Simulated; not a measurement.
# K2Zn3: a trial structure relaxed, part 2 of 3

Where does this trial cell of K2Zn3 go when cell and atoms are let free?

DFT PBE, scalar-relativistic, plane waves, PAW. Earlier steps stand in the parts before.

### Step 3. Final relaxation

File input.yaml:

```yaml
crystal:
  lattice:
    - [3.86269864, 0.0, 0.0]
    - [-1.93134932, 3.34519515, 0.0]
    - [0.0, 0.0, 14.11250047]
  atoms:
    - { symbol: K, position: [0.66666667, 0.33333333, 0.7876348] }
    - { symbol: K, position: [0.33333333, 0.66666667, 0.2123652] }
    - { symbol: Zn, position: [0.33333333, 0.66666667, 0.57526959] }
    - { symbol: Zn, position: [0.0, 0.0, 0.0] }
    - { symbol: Zn, position: [0.66666667, 0.33333333, 0.42473041] }
basis:
  ecutwfc: 420
kpoints:
  mp_grid: { grid: [12, 12, 4] }
hamiltonian:
  xc: pbe
scf:
  occupations: { method: gaussian, width: 0.1 }
output:
  forces: true
  stress: true
  eigenvalues: true
relax:
  adjacent_minimum: "off"
  f_tol: 0.01
  max_steps: 80
  cell: { stress_tol: 0.05 }
```

Started as:

```console
> dft run input.yaml --threads 1 --pin off --max-ram 2560MiB --backend cpu --events-out ev --progress --plain --runs-dir out
```

The program printed:

```text
Warning: RAYON_NUM_THREADS=1 ignored (pool sized by the plan → 1); use --threads N
Engine: dft, aarch64-unknown-linux-gnu
Pseudopotentials: kind: paw
Pseudopotential: K, paw, valence charge 9, recommended cutoff 420 eV (normal), K.paw
Pseudopotential: Zn, paw, valence charge 12, recommended cutoff 420 eV (normal), Zn.paw
Functional definition: PBE
  parameter kappa = 0.804
  parameter beta = 0.06672455060314922
  exchange = pbe_x(kappa = kappa, mu = beta*pi^2/3)
  correlation = pbe_c(beta = beta)
Crystal: 5 atoms, lattice volume = 182.354 Å³
Basis set: ecut = 420 eV, 3599 PW (Γ), exchange–correlation on 54×54×192 points (8 copies of the dense FFT grid, shifted against one another)
Bands: 33, of which v1, the nominal top of the filled ones, is band 27 counted from 1 (26 counted from 0)
Symmetry: 12 space group operations
Space group: P-3m1 (ITA 164), of the structure as read, at distance tolerance 5.7e-5 Å
k-points: 69 of 576
Non-local potential: K, projectors of the file, l = 0: 3, l = 1: 2, l = 2: 2
Non-local potential: Zn, projectors of the file, l = 0: 2, l = 1: 2, l = 2: 3, l = 3: 1
PAW form: soft (Blöchl's): semilocal exchange-correlation on the pseudo side does not see the compensation charge
PAW one-centre angular grid: K, 110 points (default); XC on 64 Gauss nodes
PAW one-centre angular grid: Zn, 590 points (default); XC on 64 Gauss nodes
Initial density: superposition of atomic densities (neutral atoms: chi_scale 0, normalization atom), corrected by the library's trained network
Initial wavefunctions: pseudopotential atomic-orbital guess
Functional: x = pbe(κ = 0.804, μ = 0.2195149727645171), c = pbe(β = 0.06672455060314922)
SCF iter   1: F=—  HF=-13030.920028 eV  |F-HF|=—  |Δ(HF+E_count)|=         —  Δρ=2.70e-3  dr2=1.12e-1  ethr=1.77e-3  ⟨swp⟩=8.1  Hψ=10947  notcnv=0
preconditioner: auto → Kerker (q_TF=auto, 2.227 Å⁻¹)  [metal: Δε(μ)=0.041 eV  Ē_g=10.125 eV  σ=0.100 eV  W_gap=0.22  n_scr=40 (ndim 8)  ℏωp=19.4 eV  f_vac=0.000  D(μ)=2.74/eV (n_scr^D=6)]
SCF iter   2: F=—  HF=-13030.912034 eV  |F-HF|=—  |Δ(HF+E_count)|=   7.99e-3  Δρ=1.45e-3  dr2=5.00e-2  ethr=2.07e-4  ⟨swp⟩=1.0  Hψ=2829  notcnv=0
SCF iter   3: F=—  HF=-13030.910619 eV  |F-HF|=—  |Δ(HF+E_count)|=   1.42e-3  Δρ=2.43e-3  dr2=1.41e-2  ethr=9.26e-5  ⟨swp⟩=2.0  Hψ=3329  notcnv=0  defer=1
SCF iter   4: F=—  HF=-13030.905511 eV  |F-HF|=—  |Δ(HF+E_count)|=   5.11e-3  Δρ=3.88e-4  dr2=9.73e-4  ethr=2.62e-5  ⟨swp⟩=2.0  Hψ=3156  notcnv=0
SCF iter   5: F=—  HF=-13030.905429 eV  |F-HF|=—  |Δ(HF+E_count)|=   8.17e-5  Δρ=2.45e-4  dr2=1.82e-4  ethr=1.80e-6  ⟨swp⟩=2.6  Hψ=4148  notcnv=0  defer=3
SCF iter   6: F=—  HF=-13030.905410 eV  |F-HF|=—  |Δ(HF+E_count)|=   1.94e-5  Δρ=1.47e-4  dr2=4.26e-5  ethr=3.36e-7  ⟨swp⟩=2.0  Hψ=3501  notcnv=0  defer=3
SCF iter   7: F=—  HF=-13030.905410 eV  |F-HF|=—  |Δ(HF+E_count)|=   2.32e-7  Δρ=7.20e-5  dr2=9.53e-6  ethr=7.88e-8  ⟨swp⟩=2.0  Hψ=3422  notcnv=0  defer=3
SCF iter   8: F=—  HF=-13030.905409 eV  |F-HF|=—  |Δ(HF+E_count)|=   1.23e-6  Δρ=2.50e-5  dr2=1.64e-6  ethr=1.77e-8  ⟨swp⟩=2.1  Hψ=3477  notcnv=0  defer=3
SCF iter   9: F=-13030.905409 eV  HF=-13030.905409 eV  |F-HF|=2.51e-10  |Δ(HF+E_count)|=   1.19e-8  Δρ=4.48e-6  dr2=9.77e-8  ethr=1.85e-10  ⟨swp⟩=8.0  Hψ=11627  notcnv=0
SCF 1 converged in 9 iterations: F = -13030.905409 eV  dr2 = 9.77e-8
relax step   1: F+E_penalty+E_count = -13030.90540884 eV  Δ(F+E_penalty+E_count) = +0.000e0 eV  max|allowed force component| = 2.859e-1 eV/Å  Δτ_max = 0.0000 Å  P = -1.109 GPa  Ω = 182.354 Å³  (9 SCF iters, dr2 threshold 1.00e-7 eV, accepted)
Crystal: 5 atoms, lattice volume = 177.501 Å³
Basis set: ecut = 420 eV, 3513 PW (Γ), exchange–correlation on 54×54×192 points (8 copies of the dense FFT grid, shifted against one another)
Initial density: handed on by an earlier stage of this run
Initial wavefunctions: those handed on with the density
iter 1 solved again at ethr=9.48e-5 eV; its pass at ethr=3.10e-3 eV (dr2=5.12e-2 eV) is discarded
SCF iter   1: F=—  HF=-13031.033494 eV  |F-HF|=—  |Δ(HF+E_count)|=         —  Δρ=2.57e-3  dr2=5.17e-2  ethr=9.48e-5  ⟨swp⟩=1.2  Hψ=14073  notcnv=0
preconditioner: auto → Kerker (q_TF=auto, 2.237 Å⁻¹)  [metal: Δε(μ)=0.017 eV  Ē_g=10.064 eV  σ=0.100 eV  W_gap=0.10  n_scr=38 (ndim 8)  ℏωp=19.7 eV  f_vac=0.000  D(μ)=2.96/eV (n_scr^D=6)]
SCF iter   2: F=—  HF=-13031.028234 eV  |F-HF|=—  |Δ(HF+E_count)|=   5.26e-3  Δρ=1.24e-3  dr2=2.24e-2  ethr=9.48e-5  ⟨swp⟩=1.0  Hψ=2333  notcnv=0
SCF iter   3: F=—  HF=-13031.026759 eV  |F-HF|=—  |Δ(HF+E_count)|=   1.47e-3  Δρ=1.20e-3  dr2=3.70e-3  ethr=4.15e-5  ⟨swp⟩=2.0  Hψ=3217  notcnv=0
SCF iter   4: F=—  HF=-13031.025357 eV  |F-HF|=—  |Δ(HF+E_count)|=   1.40e-3  Δρ=4.13e-4  dr2=5.66e-4  ethr=6.85e-6  ⟨swp⟩=2.0  Hψ=3578  notcnv=0
SCF iter   5: F=—  HF=-13031.025316 eV  |F-HF|=—  |Δ(HF+E_count)|=   4.11e-5  Δρ=1.43e-4  dr2=9.74e-5  ethr=1.05e-6  ⟨swp⟩=2.7  Hψ=4590  notcnv=0
SCF iter   6: F=—  HF=-13031.025303 eV  |F-HF|=—  |Δ(HF+E_count)|=   1.24e-5  Δρ=4.86e-5  dr2=6.01e-6  ethr=1.80e-7  ⟨swp⟩=3.0  Hψ=4024  notcnv=0
SCF iter   7: F=—  HF=-13031.025308 eV  |F-HF|=—  |Δ(HF+E_count)|=   4.71e-6  Δρ=6.33e-5  dr2=4.92e-6  ethr=1.11e-8  ⟨swp⟩=2.4  Hψ=3573  notcnv=0
SCF iter   8: F=—  HF=-13031.025305 eV  |F-HF|=—  |Δ(HF+E_count)|=   2.49e-6  Δρ=1.12e-5  dr2=5.13e-7  ethr=9.12e-9  ⟨swp⟩=2.0  Hψ=3401  notcnv=0
SCF iter   9: F=-13031.025305 eV  HF=-13031.025305 eV  |F-HF|=2.36e-8  |Δ(HF+E_count)|=   1.34e-8  Δρ=5.01e-6  dr2=6.33e-8  ethr=9.26e-10  ⟨swp⟩=9.0  Hψ=11921  notcnv=0
SCF 2 converged in 9 iterations: F = -13031.025305 eV  dr2 = 6.33e-8
relax step   2: F+E_penalty+E_count = -13031.02530541 eV  Δ(F+E_penalty+E_count) = -1.199e-1 eV  max|allowed force component| = 3.053e-1 eV/Å  Δτ_max = 0.0515 Å  P = -0.954 GPa  Ω = 177.501 Å³  energy of the carried Pulay correction = +5.517e-4 eV  (9 SCF iters, dr2 threshold 5.00e-7 eV, accepted)
Crystal: 5 atoms, lattice volume = 168.699 Å³
Basis set: ecut = 420 eV, 3355 PW (Γ), exchange–correlation on 54×54×192 points (8 copies of the dense FFT grid, shifted against one another)
iter 1 solved again at ethr=1.62e-4 eV; its pass at ethr=3.10e-3 eV (dr2=8.75e-2 eV) is discarded
SCF iter   1: F=—  HF=-13031.238657 eV  |F-HF|=—  |Δ(HF+E_count)|=         —  Δρ=5.95e-3  dr2=8.71e-2  ethr=1.62e-4  ⟨swp⟩=1.8  Hψ=16369  notcnv=0
preconditioner: auto → Kerker (q_TF=auto, 2.257 Å⁻¹)  [metal: Δε(μ)=0.006 eV  Ē_g=10.084 eV  σ=0.100 eV  W_gap=0.04  n_scr=38 (ndim 8)  ℏωp=20.2 eV  f_vac=0.000  D(μ)=3.81/eV (n_scr^D=26)]
SCF iter   2: F=—  HF=-13031.222071 eV  |F-HF|=—  |Δ(HF+E_count)|=   1.66e-2  Δρ=2.31e-3  dr2=2.59e-2  ethr=1.61e-4  ⟨swp⟩=2.3  Hψ=3849  notcnv=0
SCF iter   3: F=—  HF=-13031.217529 eV  |F-HF|=—  |Δ(HF+E_count)|=   4.54e-3  Δρ=1.57e-3  dr2=7.44e-3  ethr=4.80e-5  ⟨swp⟩=2.0  Hψ=3813  notcnv=0
SCF iter   4: F=—  HF=-13031.215886 eV  |F-HF|=—  |Δ(HF+E_count)|=   1.64e-3  Δρ=4.90e-4  dr2=7.45e-4  ethr=1.38e-5  ⟨swp⟩=2.0  Hψ=3611  notcnv=0
SCF iter   5: F=—  HF=-13031.215914 eV  |F-HF|=—  |Δ(HF+E_count)|=   2.76e-5  Δρ=2.17e-4  dr2=1.14e-4  ethr=1.38e-6  ⟨swp⟩=2.5  Hψ=3583  notcnv=0  defer=1
SCF iter   6: F=—  HF=-13031.215883 eV  |F-HF|=—  |Δ(HF+E_count)|=   3.07e-5  Δρ=1.03e-4  dr2=3.32e-5  ethr=2.10e-7  ⟨swp⟩=2.9  Hψ=3565  notcnv=0  defer=2
SCF iter   7: F=—  HF=-13031.215882 eV  |F-HF|=—  |Δ(HF+E_count)|=   1.05e-6  Δρ=6.31e-5  dr2=6.43e-6  ethr=6.16e-8  ⟨swp⟩=2.8  Hψ=4653  notcnv=0  defer=2
SCF iter   8: F=—  HF=-13031.215882 eV  |F-HF|=—  |Δ(HF+E_count)|=   4.18e-7  Δρ=3.03e-5  dr2=1.74e-6  ethr=1.19e-8  ⟨swp⟩=3.1  Hψ=3926  notcnv=0  defer=2
SCF iter   9: F=-13031.215881 eV  HF=-13031.215881 eV  |F-HF|=2.28e-8  |Δ(HF+E_count)|=   2.93e-8  Δρ=4.66e-6  dr2=7.99e-8  ethr=9.26e-10  ⟨swp⟩=12.3  Hψ=14545  notcnv=0
SCF 3 converged in 9 iterations: F = -13031.215881 eV  dr2 = 7.99e-8
relax step   3: F+E_penalty+E_count = -13031.21588146 eV  Δ(F+E_penalty+E_count) = -1.906e-1 eV  max|allowed force component| = 1.657e-1 eV/Å  Δτ_max = 0.1616 Å  P = -0.365 GPa  Ω = 168.699 Å³  energy of the carried Pulay correction = +1.591e-3 eV  (9 SCF iters, dr2 threshold 5.00e-7 eV, accepted)
[... from here on, the SCF cycles and remarks between the steps are left out ...]
relax step   4: F+E_penalty+E_count = -13031.34126572 eV  Δ(F+E_penalty+E_count) = -1.254e-1 eV  max|allowed force component| = 1.119e-1 eV/Å  Δτ_max = 0.1394 Å  P = +0.497 GPa  Ω = 162.756 Å³  energy of the carried Pulay correction = +2.323e-3 eV  (10 SCF iters, dr2 threshold 5.00e-7 eV, accepted)
relax step   5: F+E_penalty+E_count = -13031.43675775 eV  Δ(F+E_penalty+E_count) = -9.549e-2 eV  max|allowed force component| = 6.396e-2 eV/Å  Δτ_max = 0.1971 Å  P = +0.876 GPa  Ω = 166.575 Å³  energy of the carried Pulay correction = +1.850e-3 eV  (10 SCF iters, dr2 threshold 5.00e-7 eV, accepted)
relax step   6: F+E_penalty+E_count = -13031.48624398 eV  Δ(F+E_penalty+E_count) = -4.949e-2 eV  max|allowed force component| = 8.336e-2 eV/Å  Δτ_max = 0.0856 Å  P = +0.275 GPa  Ω = 175.830 Å³  energy of the carried Pulay correction = +7.451e-4 eV  (9 SCF iters, dr2 threshold 5.00e-7 eV, accepted)
relax step   7: F+E_penalty+E_count = -13031.49123442 eV  Δ(F+E_penalty+E_count) = -4.990e-3 eV  max|allowed force component| = 4.532e-2 eV/Å  Δτ_max = 0.0882 Å  P = -0.092 GPa  Ω = 178.960 Å³  energy of the carried Pulay correction = +3.843e-4 eV  (10 SCF iters, dr2 threshold 5.00e-7 eV, accepted)
relax step   8: F+E_penalty+E_count = -13031.49353982 eV  Δ(F+E_penalty+E_count) = -2.305e-3 eV  max|allowed force component| = 7.526e-3 eV/Å  Δτ_max = 0.0257 Å  P = -0.017 GPa  Ω = 178.440 Å³  energy of the carried Pulay correction = +4.438e-4 eV  (9 SCF iters, dr2 threshold 1.41e-7 eV, accepted)
relax step   9: F+E_penalty+E_count = -13031.49813678 eV  Δ(F+E_penalty+E_count) = -4.597e-3 eV  max|allowed force component| = 7.501e-3 eV/Å  Δτ_max = 0.0000 Å  P = +0.037 GPa  Ω = 178.440 Å³  stress off target by 7.24e-2 GPa  SCF on the basis re-selected at this cell (its energy is not comparable with the rows above)  (11 SCF iters)
relax step  10: F+E_penalty+E_count = -13031.49837368 eV  Δ(F+E_penalty+E_count) = -2.369e-4 eV  max|allowed force component| = 3.002e-3 eV/Å  Δτ_max = 0.0038 Å  P = +0.007 GPa  Ω = 179.049 Å³  energy of the carried Pulay correction = -7.436e-5 eV  (8 SCF iters, dr2 threshold 1.31e-8 eV, accepted)
iter 1 solved again at ethr=1.54e-6 eV; its pass at ethr=3.10e-3 eV (dr2=8.34e-4 eV) is discarded
SCF iter   1: F=—  HF=-13031.498284 eV  |F-HF|=—  |Δ(HF+E_count)|=         —  Δρ=7.95e-5  dr2=2.77e-7  ethr=1.54e-6  ⟨swp⟩=2.2  Hψ=15598  notcnv=0
eigensolver tolerance schedule: the retry pair's looser diagonalisation over-reported the residual by 3004.82 of it (diagonalisation noise at an unbounded share of the residual, at the tolerance the schedule requests for it); recorded, not acted on — ethr = c·dr2/N_el stays at c = 1.0e-1
preconditioner: auto → Kerker (q_TF=auto, 2.234 Å⁻¹)  [metal: Δε(μ)=0.022 eV  Ē_g=10.127 eV  σ=0.100 eV  W_gap=0.12  n_scr=38 (ndim 8)  ℏωp=19.6 eV  f_vac=0.007  D(μ)=3.01/eV (n_scr^D=12)]
SCF iter   2: F=—  HF=-13031.498363 eV  |F-HF|=—  |Δ(HF+E_count)|=   7.88e-5  Δρ=4.08e-5  dr2=1.06e-7  ethr=5.14e-10  ⟨swp⟩=2.2  Hψ=4120  notcnv=0
SCF iter   3: F=—  HF=-13031.498440 eV  |F-HF|=—  |Δ(HF+E_count)|=   7.70e-5  Δρ=1.37e-5  dr2=1.29e-8  ethr=1.96e-10  ⟨swp⟩=2.0  Hψ=3598  notcnv=0
SCF iter   4: F=—  HF=-13031.498450 eV  |F-HF|=—  |Δ(HF+E_count)|=   9.94e-6  Δρ=6.88e-7  dr2=9.02e-10  ethr=2.39e-11  ⟨swp⟩=2.0  Hψ=3995  notcnv=0
SCF iter   5: F=—  HF=-13031.498450 eV  |F-HF|=—  |Δ(HF+E_count)|=   1.14e-8  Δρ=3.10e-7  dr2=4.56e-10  ethr=1.67e-12  ⟨swp⟩=2.0  Hψ=3588  notcnv=0
SCF iter   6: F=—  HF=-13031.498450 eV  |F-HF|=—  |Δ(HF+E_count)|=  2.76e-10  Δρ=4.55e-7  dr2=2.74e-10  ethr=1.00e-12  ⟨swp⟩=2.0  Hψ=3595  notcnv=0
SCF iter   7: F=-13031.498450 eV  HF=-13031.498450 eV  |F-HF|=1.27e-11  |Δ(HF+E_count)|=  1.33e-10  Δρ=1.42e-7  dr2=3.30e-11  ethr=1.00e-12  ⟨swp⟩=3.0  Hψ=8536  notcnv=0
SCF 11 converged in 7 iterations: F = -13031.498450 eV  dr2 = 3.30e-11
relax step  11: F+E_penalty+E_count = -13031.49844965 eV  Δ(F+E_penalty+E_count) = -7.598e-5 eV  max|allowed force component| = 2.997e-3 eV/Å  Δτ_max = 0.0000 Å  P = +0.007 GPa  Ω = 179.049 Å³  stress off target by 9.23e-3 GPa  SCF on the basis re-selected at this cell (its energy is not comparable with the rows above)  (7 SCF iters)
basis re-selected at this cell: Δ(F+E_penalty+E_count) = -7.598e-5 eV, ΔP = -0.000 GPa vs the last step (what re-selecting the basis moved, of the pressure what is left beyond the Pulay correction that the steps carried, after the strain that the cell walked since its last selection, with what the two solves' SCF thresholds leave and, on support functions, any second-order correction that the steps lacked; it is no measure of the basis error at this ecutwfc). This SCF's stress stands 9.23e-3 GPa from its target on what of the cell is left free (relax.cell.stress_tol is 5.00e-2 GPa) and its largest allowed force component is 3.00e-3 eV/Å (relax.f_tol is 1.00e-2 eV/Å): within both
SCF converged after 7 iterations
Free energy (F): -13031.498450 eV
Harris-Foulkes:  -13031.498450 eV  (|F-HF|=1.27e-11)
Internal energy: -13031.483387 eV  (E = F + TS)
E sigma→0 (E₀):  -13031.490918 eV
Entropy (-TS):   -0.015063 eV (-3.013 meV/atom)
Fermi energy:    3.980927 eV
--- Per-component energies (eV) ---
  E_band       = -326.395732
  E_kinetic    = 895.511139
  E_local      = -8190.946562  (includes V_loc(G=0)·N_el)
  E_nonlocal   = 1858.772579
  E_hartree    = 3411.822520
  E_xc         = -677.728613
  E_vxc        = -479.279456  (∫ρ·V_xc dr)
  E_paw        = -7038.526589  (= ΣΔE_a)
  E_vpaw       = -1234.097847  (= ΣTr[D̂ρ^β])
  E_aug_tail   = -0.001091  (compensation charges beyond the density's cutoff)
  E_ewald      = -3290.386769
  E_smearing   = -0.015063  (= −TS)
  E_closure    = 0.000000  (closes the sum)
  Σ components = -13031.498450   (vs F -13031.498450, Δ=0.00e0)
--- Forces (eV/Å), atoms counted from 1 ---
  atom   1  K      0.00000000    -0.00000000    -0.00050985
  atom   2  K      0.00000000     0.00000000     0.00050985
  atom   3  Zn     0.00000000    -0.00000000     0.00299718
  atom   4  Zn     0.00000000     0.00000000     0.00000000
  atom   5  Zn    -0.00000000     0.00000000    -0.00299718
  max |Σ_I F_I| component: 1.85e-17 eV/Å
--- Stress (GPa, compression-positive) ---
        0.009231       0.000000       0.000000
        0.000000       0.009231       0.000000
        0.000000       0.000000       0.001414
  P = ⅓ Tr σ = 0.0066 GPa (0.066 kbar)
--- Band table (eV; the first three rows and the last of 69) ---
  k-point 0: bands = ["-27.5045", "-27.5043", "-10.9953", "-10.9823", "-10.9610", "-10.9610", "-10.9607", "-10.9607", "-3.3970", "-3.3970", "-3.3391", "-3.3250", "-3.3250", "-3.2775", "-3.2466", "-3.2466", "-3.2319", "-3.2319", "-3.0780", "-2.8564", "-2.8564", "-2.8123", "-2.8123", "-2.2564", "-0.5803", "1.8850", "4.1778", "4.7948", "7.3012", "7.3012", "7.8133", "8.0559", "8.0559"]
  k-point 1: bands = ["-27.5045", "-27.5044", "-10.9937", "-10.9840", "-10.9611", "-10.9611", "-10.9607", "-10.9607", "-3.3970", "-3.3970", "-3.3390", "-3.3251", "-3.3251", "-3.2775", "-3.2466", "-3.2466", "-3.2319", "-3.2319", "-3.0780", "-2.8564", "-2.8564", "-2.8123", "-2.8123", "-2.2505", "-0.6110", "2.0646", "3.5484", "5.5380", "7.2770", "7.2770", "7.4787", "8.1551", "8.1551"]
  k-point 2: bands = ["-27.5045", "-27.5044", "-10.9908", "-10.9868", "-10.9611", "-10.9611", "-10.9607", "-10.9607", "-3.3970", "-3.3970", "-3.3390", "-3.3251", "-3.3251", "-3.2775", "-3.2466", "-3.2466", "-3.2319", "-3.2319", "-3.0781", "-2.8564", "-2.8564", "-2.8123", "-2.8123", "-2.2445", "-0.6407", "2.3513", "3.0530", "6.3840", "6.7719", "7.2555", "7.2555", "8.2874", "8.2874"]
  k-point 68: bands = ["-27.4934", "-27.4934", "-11.0598", "-11.0585", "-11.0585", "-11.0580", "-10.9597", "-10.9597", "-3.5260", "-3.3746", "-3.3746", "-3.2609", "-3.2609", "-3.2524", "-3.2171", "-3.2171", "-3.1912", "-3.1211", "-3.1211", "-2.9939", "-2.8676", "-2.8676", "-2.6281", "0.7240", "0.7240", "1.1666", "3.1341", "4.3198", "4.3198", "5.2091", "5.3964", "5.3964", "6.6202"]
--- Relaxed structure (9 steps of the walk, 9 accepted, 2 SCFs on fresh bases) ---
  F+E_penalty+E_count = -13031.49844965 eV   max|allowed force component| = 2.997e-3 eV/Å   (the final SCF, on the basis selected at the relaxed cell)
  cell:  # Å, volume = 179.0489 Å³
    - [4.269227320611832, -1.1194669371079838e-32, 1.709810829723522e-32]
    - [-2.134613660305916, 3.6972593141804193, 1.2961434364660889e-32]
    - [8.18002083366129e-32, 7.892441976227886e-32, 11.34337668527218]
  atoms:
    - { symbol: K, position: [0.6666666666666666, 0.3333333333333333, 0.7698710354852608] }
    - { symbol: K, position: [0.3333333333333333, 0.6666666666666666, 0.2301289645147392] }
    - { symbol: Zn, position: [0.3333333333333333, 0.6666666666666666, 0.5330077186030661] }
    - { symbol: Zn, position: [-1.5009265807381706e-34, 3.3968083066536868e-34, -8.604473996405567e-20] }
    - { symbol: Zn, position: [0.6666666666666666, 0.3333333333333333, 0.4669922813969339] }
```

Run time: 12 min. Hardware: 1 thread of Arm Neoverse N1, shared host; peak memory 0.62 GiB.

Step by step:

```
step  E - E(step 1) (eV/cell)  largest force component (eV/Å)  pressure (GPa)  volume (Å³)
   1                   0.0000                          0.2859           -1.11       182.35
   2                  -0.1199                          0.3053           -0.95       177.50
   3                  -0.3105                          0.1657           -0.37       168.70
   4                  -0.4359                          0.1119            0.50       162.76
   5                  -0.5313                          0.0640            0.88       166.57
   6                  -0.5808                          0.0834            0.27       175.83
   7                  -0.5858                          0.0453           -0.09       178.96
   8                  -0.5881                          0.0075           -0.02       178.44
   9                  -0.5927                          0.0075            0.04       178.44
  10                  -0.5930                          0.0030            0.01       179.05
  11                  -0.5930                          0.0030            0.01       179.05
```

Step 1 is the start. Steps 9, 11 each repeat the geometry before them on a plane-wave basis chosen anew, so the energy can jump there without any move.

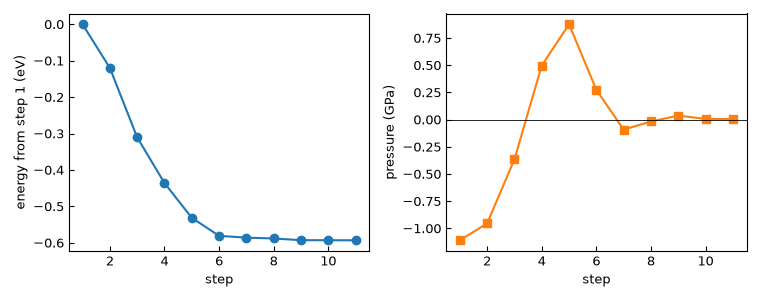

Energy and pressure along the relaxation.

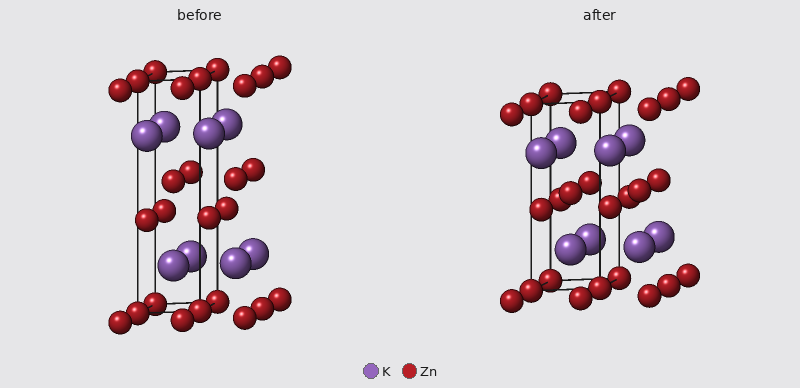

The structure before (left) and after (right) the relaxation, drawn at the same scale.

|  | before | after | change |
| --- | --- | --- | --- |
| a (Å) | 3.863 | 4.269 | +10.5 % |
| b (Å) | 3.863 | 4.269 | +10.5 % |
| c (Å) | 14.113 | 11.343 | -19.6 % |
| volume (Å³/atom) | 36.47 | 35.81 | -1.8 % |
| shortest distance (Å) | 3.080 | 2.576 | -16.4 % |
| space group (0.01 Å) | P-3m1 | P-3m1 | same |

The run keeps the 12 symmetry operations of the start, so it could not have lowered the symmetry.

(Continued in part 3 of 3.)
